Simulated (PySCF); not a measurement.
# Single-point calculation, with input and output: AlH2SBr

System: AlH2SBr.
Method: BP86/def2-SVP, RKS (PySCF 2.14.0).

The run did not end well. The geometry comes from this level: PBE0-D4/def2-TZVP.

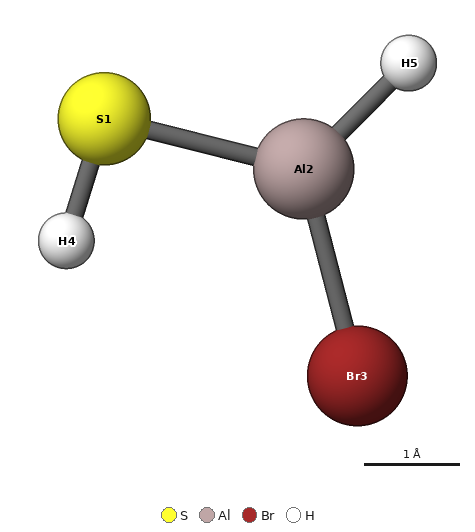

**Figure 1.** The structure (ball-and-stick view, seen on its broad side; atoms are numbered from 1 in the order of the input). Sticks mark near contacts.

### The input (job.py)
```python
# [SH][AlH][Br]
from pyscf import gto, dft

molecule = gto.Mole()
molecule.atom = '''
S       -1.672800      -0.006500       0.297400
Al       0.491600       0.125600       0.390900
Br       1.687800      -0.358500      -1.456100
H       -1.666700      -0.383200      -0.993500
H        1.210000       0.548800       1.719900
'''
molecule.verbose = 3
molecule.max_memory = 40
molecule.spin = 0
molecule.charge = 0
molecule.basis = 'def2-svp'
molecule.build()

mf = dft.RKS(molecule)
mf.xc = 'bp86'
mf.direct_scf_tol = 0.0001
mf.grids.level = 4
mf.conv_tol = 1e-08
mf.max_cycle = 60
mf.kernel()

etot = mf.e_tot
print('E = %.10f Eh' % etot)
```

Run as:
```bash
OMP_NUM_THREADS=1 python job.py
```

### What the program printed
```
SCF not converged.
SCF energy = -3215.88106181068
E = -3215.8810618107 Eh
```

### Outcome

```json
{"quantity": "outcome", "value": "not converged"}
{"quantity": "total energy", "value": "−3215.881062 hartree"}
{"quantity": "basis functions", "value": "78"}
{"quantity": "HOMO", "value": "−6.82 eV"}
{"quantity": "LUMO", "value": "−2.08 eV"}
{"quantity": "dipole moment", "value": "0.38 D"}
{"quantity": "hardware", "value": "1 thread of Arm Neoverse V1, 24 GiB of memory available, shared host"}
{"quantity": "wall time", "value": "53 s"}
{"quantity": "peak memory", "value": "0.12 GiB"}
```

The run did not converge. Its last values are not results.
